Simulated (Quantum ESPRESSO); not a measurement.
# Tuning the work function of V(110), part 2 of 11

Aim: how a monolayer of each of several elements shifts the work function of V(110).

Quantum ESPRESSO 7.5; plane-wave DFT, PBEsol, GBRV ultrasoft pseudopotentials.

So far. Step 2 (Relaxing the ions, clean face, with nosym = False): The message: “checkallsym (1): some of the original symmetry operations not satisfied”. The slab starts symmetric, and holding atoms on one side alone breaks that symmetry at the first step; without symmetry the check falls away, at the price of more k points.

### 3. Relaxation with pw.x, clean face

Level of this step: plane-wave DFT, PBE, GBRV ultrasoft pseudopotentials (Quantum ESPRESSO).

The run is repeated without symmetry.

The upper layers and the overlayer are relaxed in a plain periodic cell; the small field of the images is left in for this step. Atoms flagged 0 0 0 are held.

File clean.relax.in:

```
&control
  prefix = 'clean.relax'
  outdir = './out'
  pseudo_dir = './pseudo'
  nstep = 40
  forc_conv_thr = 0.001
  calculation = 'relax'
/
&system
  ibrav = 0
  nat = 5
  ntyp = 1
  ecutwfc = 40
  ecutrho = 200
  occupations = 'smearing'
  smearing = 'mv'
  degauss = 0.02
  nosym = .true.
/
&electrons
  conv_thr = 1e-07
  mixing_beta = 0.4
  electron_maxstep = 120
  mixing_mode = 'local-TF'
/
&ions
/
ATOMIC_SPECIES
  V   50.9415  v_pbe_v1.4.uspp.F.UPF
CELL_PARAMETERS angstrom
  2.13546247918337 -1.51000000000000 0.00000000000000
  2.13546247918337 1.51000000000000 0.00000000000000
  0.00000000000000 0.00000000000000 24.54184991673349
ATOMIC_POSITIONS crystal
  V   0.000000000000 0.000000000000 0.325973796887 0 0 0
  V   0.500000000000 0.500000000000 0.412986898444 0 0 0
  V   0.000000000000 0.000000000000 0.500000000000 0 0 0
  V   0.500000000000 0.500000000000 0.587013101556
  V   0.000000000000 0.000000000000 0.674026203113
K_POINTS automatic
  12 12 1 0 0 0
```

On the command line:

```sh
> OMP_NUM_THREADS=1 mpirun -n 4 pw.x -nk 4 -in clean.relax.in > clean.relax.out
```

Output:

```text
[banner, memory and clock lines left out]
Program PWSCF v.7.5 starts
[citation notice left out]

[...]
bravais-lattice index     =            0
     lattice parameter (alat)  =       4.9424  a.u.
     unit-cell volume          =    1068.0775 (a.u.)^3
     number of atoms/cell      =            5
     number of atomic types    =            1
     number of electrons       =        65.00
     number of Kohn-Sham states=           40
     kinetic-energy cutoff     =      40.0000  Ry
     charge density cutoff     =     200.0000  Ry
     scf convergence threshold =      1.0E-07
     mixing beta               =       0.4000
     number of iterations used =            8  local-TF  mixing
     energy convergence thresh.=      1.0E-04
     force convergence thresh. =      1.0E-03
     Exchange-correlation=  SLA  PW   PBX  PBC
                           (   1   4   3   4   0   0   0)
     nstep                     =           40

[...]
PseudoPot. # 1 for V  read from file:
     ./pseudo/v_pbe_v1.4.uspp.F.UPF
     Pseudo is Ultrasoft + core correction, Zval = 13.0
     Generated by new atomic code, or converted to UPF format
     Using radial grid of  853 points,  6 beta functions with:
                l(1) =   0
                l(2) =   0
                l(3) =   1
                l(4) =   1
                l(5) =   2
                l(6) =   2
     Q(r) pseudized with  8 coefficients,  rinner =    1.100   1.100   1.100
                                                       1.100   1.100

     atomic species   valence    mass     pseudopotential
     V                13.00    50.94150     V ( 1.00)

     No symmetry found

[...]
number of k points=    74  Marzari-Vanderbilt smearing, width (Ry)=  0.0200
[...]
Dense  grid:    50951 G-vectors     FFT dimensions: (  24,  24, 216)

     Smooth grid:    36277 G-vectors     FFT dimensions: (  20,  20, 192)

     Check: negative core charge=   -0.000004

     Initial potential from superposition of free atoms

     starting charge      64.9939, renormalised to      65.0000

     negative rho (up, down):  6.832E-03 0.000E+00
     Starting wfcs are   50 randomized atomic wfcs

     per-process dynamical memory:    85.6 Mb

     Self-consistent Calculation

     iteration #  1     ecut=    40.00 Ry     beta= 0.40
     Davidson diagonalization with overlap
     ethr =  1.00E-02,  avg # of iterations =  2.6

     negative rho (up, down):  7.805E-03 0.000E+00

     total energy              =    -725.16731888 Ry
     estimated scf accuracy    <       9.42353449 Ry

     iteration #  2     ecut=    40.00 Ry     beta= 0.40
[...]
negative rho (up, down):  8.061E-03 0.000E+00

[...]
total energy              =    -725.24761132 Ry
     estimated scf accuracy    <       0.69245536 Ry

     iteration #  3     ecut=    40.00 Ry     beta= 0.40
[...]
negative rho (up, down):  9.926E-03 0.000E+00

[...]
total energy              =    -725.10781066 Ry
     estimated scf accuracy    <       1.36796644 Ry

     iteration #  4     ecut=    40.00 Ry     beta= 0.40
[...]
negative rho (up, down):  8.999E-03 0.000E+00

[...]
total energy              =    -725.20594358 Ry
     estimated scf accuracy    <       1.24205063 Ry

     iteration #  5     ecut=    40.00 Ry     beta= 0.40
[...]
negative rho (up, down):  7.798E-03 0.000E+00

[...]
total energy              =    -725.22632866 Ry
     estimated scf accuracy    <       0.05400416 Ry

     iteration #  6     ecut=    40.00 Ry     beta= 0.40
[...]
negative rho (up, down):  8.103E-03 0.000E+00

[...]
total energy              =    -725.23075942 Ry
     estimated scf accuracy    <       1.44859141 Ry

[...]
iteration # 19     ecut=    40.00 Ry     beta= 0.40
[...]
negative rho (up, down):  8.940E-03 0.000E+00

[...]
total energy              =    -725.21957881 Ry
     estimated scf accuracy    <       0.00000559 Ry

     iteration # 20     ecut=    40.00 Ry     beta= 0.40
[...]
negative rho (up, down):  8.937E-03 0.000E+00

[...]
total energy              =    -725.21957899 Ry
     estimated scf accuracy    <       0.00000069 Ry

     iteration # 21     ecut=    40.00 Ry     beta= 0.40
[...]
negative rho (up, down):  8.945E-03 0.000E+00

[...]
total energy              =    -725.21957906 Ry
     estimated scf accuracy    <       0.00000011 Ry

     iteration # 22     ecut=    40.00 Ry     beta= 0.40
[...]
negative rho (up, down):  8.942E-03 0.000E+00

[...]
End of self-consistent calculation

          k = 0.0000 0.0000 0.0000 (  4497 PWs)   bands (ev):

   -59.3592 -59.3574 -59.2382 -59.1908 -59.1125 -33.4561 -33.3797 -33.1627
   -32.9252 -32.9215 -32.9156 -32.7971 -32.7403 -32.7402 -32.7147 -32.7004
   -32.6447 -32.6446 -32.6248 -32.5837  -1.7535  -0.9950   0.0906   0.9956
     1.3547   3.4641   3.6575   4.0177   4.2028   4.2041   4.4081   4.6542
     4.7611   4.8242   4.9552   5.0766   5.6050   5.6751   6.4378   6.4452

          k = 0.0510 0.0722 0.0000 (  4503 PWs)   bands (ev):

   -59.3521 -59.3506 -59.2309 -59.1856 -59.1088 -33.4412 -33.3726 -33.1685
   -32.9707 -32.9327 -32.9125 -32.8062 -32.7679 -32.7608 -32.7499 -32.6830
   -32.6719 -32.6627 -32.6410 -32.6013  -1.5517  -0.8024   0.2760   1.1795
     1.5257   3.4858   3.6719   4.0268   4.1554   4.1790   4.4150   4.5524
     4.7040   4.7385   4.8952   5.1223   5.2754   5.7265   6.3778   6.3832

[...]
the Fermi energy is     4.5100 ev

!    total energy              =    -725.21957908 Ry
     estimated scf accuracy    <       0.00000002 Ry
     smearing contrib. (-TS)   =       0.00214419 Ry
     internal energy E=F+TS    =    -725.22172327 Ry

     The total energy is F=E-TS. E is the sum of the following terms:
     one-electron contribution =   -6044.52357503 Ry
     hartree contribution      =    3023.97035865 Ry
     xc contribution           =     -97.91634783 Ry
     ewald contribution        =    2393.24784094 Ry

     convergence has been achieved in  22 iterations

     negative rho (up, down):  8.942E-03 0.000E+00

     Forces acting on atoms (cartesian axes, Ry/au):

     atom    1 type  1   force =     0.00000001   -0.00000021    0.02286912
     atom    2 type  1   force =    -0.00000034    0.00000027   -0.01304406
     atom    3 type  1   force =     0.00000022   -0.00000011    0.00000449
     atom    4 type  1   force =     0.00000010    0.00000002    0.01304556
     atom    5 type  1   force =     0.00000001    0.00000003   -0.02287512

     Total force =     0.026334     Total SCF correction =     0.000337

     BFGS Geometry Optimization
     Energy error            =      8.5E-04 Ry
     Gradient error          =      2.3E-02 Ry/Bohr

     number of scf cycles    =   1
     number of bfgs steps    =   0

     energy             new  =    -725.2195790799 Ry

     new trust radius        =       0.0228751173 bohr
     new conv_thr            =       0.0000001000 Ry

ATOMIC_POSITIONS (crystal)
V                0.0000000000        0.0000000000        0.3259737969    0   0   0
V                0.5000000000        0.5000000000        0.4129868984    0   0   0
V                0.0000000000        0.0000000000        0.5000000000    0   0   0
V                0.5000000082        0.5000000161        0.5872943930
V               -0.0000000034        0.0000000065        0.6735329644

[...]
NEW-OLD atomic charge density approx. for the potential

     Check: negative core charge=   -0.000004

     negative rho (up, down):  9.160E-03 0.000E+00

     per-process dynamical memory:   106.9 Mb

     Self-consistent Calculation

     iteration #  1     ecut=    40.00 Ry     beta= 0.40
     Davidson diagonalization with overlap
     ethr =  1.00E-06,  avg # of iterations =  5.5

     negative rho (up, down):  9.141E-03 0.000E+00

     total energy              =    -725.22017642 Ry
     estimated scf accuracy    <       0.00261188 Ry

[...]
iteration #  8     ecut=    40.00 Ry     beta= 0.40
[...]
negative rho (up, down):  9.137E-03 0.000E+00

[...]
End of self-consistent calculation

[...]
the Fermi energy is     4.5114 ev

!    total energy              =    -725.22024331 Ry
     estimated scf accuracy    <       0.00000007 Ry
     smearing contrib. (-TS)   =       0.00212283 Ry
     internal energy E=F+TS    =    -725.22236615 Ry

     The total energy is F=E-TS. E is the sum of the following terms:
     one-electron contribution =   -6051.29960792 Ry
     hartree contribution      =    3027.36633347 Ry
     xc contribution           =     -97.92187613 Ry
     ewald contribution        =    2396.63278443 Ry

     convergence has been achieved in   8 iterations

     negative rho (up, down):  9.137E-03 0.000E+00

     Forces acting on atoms (cartesian axes, Ry/au):

     atom    1 type  1   force =     0.00000003    0.00000005    0.02290260
     atom    2 type  1   force =    -0.00000008    0.00000006   -0.01282893
     atom    3 type  1   force =    -0.00000004    0.00000002    0.00010859
     atom    4 type  1   force =    -0.00000012   -0.00000006    0.01117894
     atom    5 type  1   force =     0.00000021   -0.00000007   -0.02136119

     Total force =     0.024110     Total SCF correction =     0.001009
     Energy error            =      6.6E-04 Ry
     Gradient error          =      2.1E-02 Ry/Bohr

     number of scf cycles    =   2
     number of bfgs steps    =   1

     energy             old  =    -725.2195790799 Ry
     energy             new  =    -725.2202433123 Ry

     CASE: energy            _new < energy            _old

     WARNING: bfgs curvature condition failed, Theta= 0.874
     new trust radius        =       0.0251626291 bohr
     new conv_thr            =       0.0000000066 Ry

ATOMIC_POSITIONS (crystal)
V                0.0000000000        0.0000000000        0.3259737969    0   0   0
V                0.5000000000        0.5000000000        0.4129868984    0   0   0
V                0.0000000000        0.0000000000        0.5000000000    0   0   0
V                0.5000000062        0.4999999969        0.5875843807
V                0.0000000293        0.0000000214        0.6729904018

[...]
NEW-OLD atomic charge density approx. for the potential

     Check: negative core charge=   -0.000004

     negative rho (up, down):  9.396E-03 0.000E+00

     per-process dynamical memory:   106.9 Mb

     Self-consistent Calculation

     iteration #  1     ecut=    40.00 Ry     beta= 0.40
     Davidson diagonalization with overlap
     ethr =  1.00E-06,  avg # of iterations =  5.6

     negative rho (up, down):  9.380E-03 0.000E+00

     total energy              =    -725.22078837 Ry
     estimated scf accuracy    <       0.00288045 Ry

[...]
iteration # 10     ecut=    40.00 Ry     beta= 0.40
[...]
negative rho (up, down):  9.385E-03 0.000E+00

[...]
End of self-consistent calculation

          k = 0.0000 0.0000 0.0000 (  4497 PWs)   bands (ev):

   -59.3546 -59.3482 -59.2325 -59.1814 -59.1121 -33.4560 -33.3801 -33.1540
   -32.9167 -32.9098 -32.9081 -32.7903 -32.7364 -32.7333 -32.7035 -32.6983
   -32.6417 -32.6378 -32.6233 -32.5828  -1.7525  -0.9991   0.0948   0.9937
     1.3540   3.4587   3.6421   4.0239   4.1875   4.2102   4.4280   4.6712
     4.7654   4.8137   5.0129   5.0702   5.5741   5.7018   6.4404   6.4507

          k = 0.0510 0.0722 0.0000 (  4503 PWs)   bands (ev):

   -59.3476 -59.3411 -59.2253 -59.1763 -59.1084 -33.4411 -33.3729 -33.1606
   -32.9627 -32.9272 -32.8997 -32.7980 -32.7615 -32.7555 -32.7406 -32.6797
   -32.6681 -32.6573 -32.6383 -32.6004  -1.5507  -0.8062   0.2802   1.1773
     1.5249   3.4804   3.6559   4.0320   4.1347   4.1821   4.4324   4.5706
     4.7048   4.7794   4.9008   5.1203   5.2982   5.7003   6.3787   6.3872

[...]
the Fermi energy is     4.5248 ev

!    total energy              =    -725.22375855 Ry
     estimated scf accuracy    <          5.3E-10 Ry
     smearing contrib. (-TS)   =       0.00230796 Ry
     internal energy E=F+TS    =    -725.22606651 Ry

     The total energy is F=E-TS. E is the sum of the following terms:
     one-electron contribution =   -6167.41663815 Ry
     hartree contribution      =    3085.49543940 Ry
     xc contribution           =     -97.99369349 Ry
     ewald contribution        =    2454.68882573 Ry

     convergence has been achieved in  13 iterations

     negative rho (up, down):  9.896E-03 0.000E+00

     Forces acting on atoms (cartesian axes, Ry/au):

     atom    1 type  1   force =    -0.00000000   -0.00000000    0.02305651
     atom    2 type  1   force =     0.00000000   -0.00000000   -0.01234063
     atom    3 type  1   force =     0.00000000    0.00000000   -0.00428060
     atom    4 type  1   force =    -0.00000000    0.00000000   -0.00440540
     atom    5 type  1   force =    -0.00000000   -0.00000000   -0.00202987

     Total force =     0.004851     Total SCF correction =     0.000068
     Energy error            =      2.3E-04 Ry
     Gradient error          =      4.4E-03 Ry/Bohr

     number of scf cycles    =  11
     number of bfgs steps    =  10

     energy             old  =    -725.2235307044 Ry
     energy             new  =    -725.2237585516 Ry

     CASE: energy            _new < energy            _old

     new trust radius        =       0.0471974071 bohr
     new conv_thr            =       0.0000000023 Ry

ATOMIC_POSITIONS (crystal)
V                0.0000000000        0.0000000000        0.3259737969    0   0   0
V                0.5000000000        0.5000000000        0.4129868984    0   0   0
V                0.0000000000        0.0000000000        0.5000000000    0   0   0
V                0.5000000018        0.5000000362        0.5863123215
V                0.0000000148        0.0000000788        0.6665460837

[...]
NEW-OLD atomic charge density approx. for the potential

     Check: negative core charge=   -0.000004

     negative rho (up, down):  9.465E-03 0.000E+00

     per-process dynamical memory:   107.4 Mb

     Self-consistent Calculation

     iteration #  1     ecut=    40.00 R
```

Elapsed: 13 min, on 4 MPI ranks of Arm Neoverse V1, shared host; peak memory 0.63 GiB.

Step by step:

```tsv
step	energy less that of the first step (eV)	largest force (eV/Å)
1	0.0000	0.5881
2	-0.0090	0.5492
3	-0.0179	0.5020
4	-0.0290	0.4248
5	-0.0407	0.2907
6	-0.0471	0.2360
7	-0.0481	0.2114
8	-0.0494	0.1941
9	-0.0512	0.1746
10	-0.0538	0.1491
11	-0.0569	0.1133
12	-0.0599	0.0596
13	-0.0611	0.0061
```

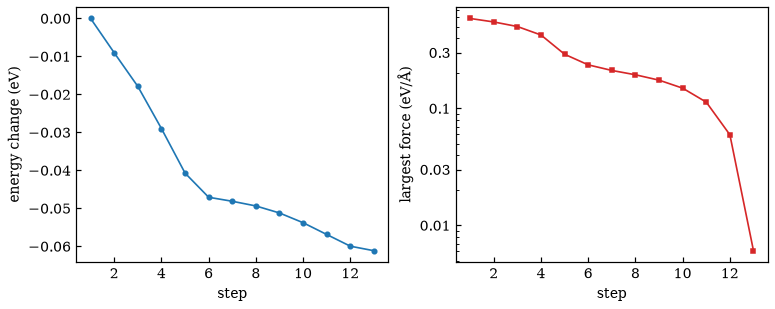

Energy and largest force along the relaxation.

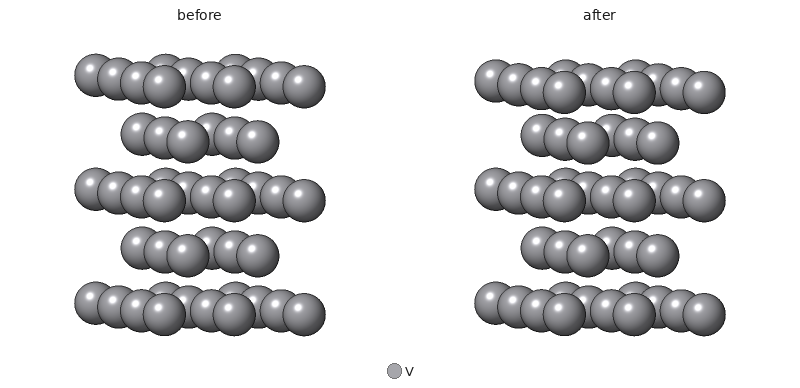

The structure before and after the relaxation, drawn at the same scale.

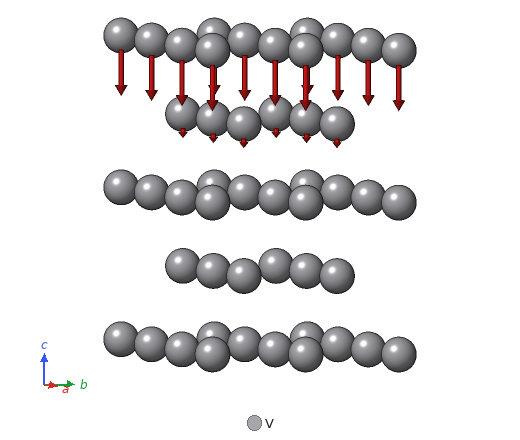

Displacements in the relaxation, exaggerated; the longest in the cell stands for 0.21 Å. 3×2×1 cells are drawn. Some periodic images of atoms are drawn too.

The atoms that moved most (Å):

```tsv
atom	dx	dy	dz	length
V5	0.000	0.000	-0.213	0.213
V4	0.000	0.000	-0.045	0.045
```

The relaxation lowers the energy by 12 meV an atom. On the free atoms the largest force ends at 0.006 eV/Å.

Read from the output:

```
free energy  : -9867.1762 eV
Fermi energy : 4.514 eV
```

[end of part 2 of 11]

[Logs are printed without paths, hosts, clocks, repeated set-up lines and the standing remarks that a program may print on its own settings, such as how far it seeks lower states.]

[Hosts, paths, dates, database ids (printed as entryN), source tags and the programs' standing remarks are cut or masked in the printed files.]

[Maps of the electrostatic potential energy from the unnamed code leave out the sawtooth potential of an applied field or a dipole correction, so their vacuum need not be flat; planar profiles and work functions include it.]
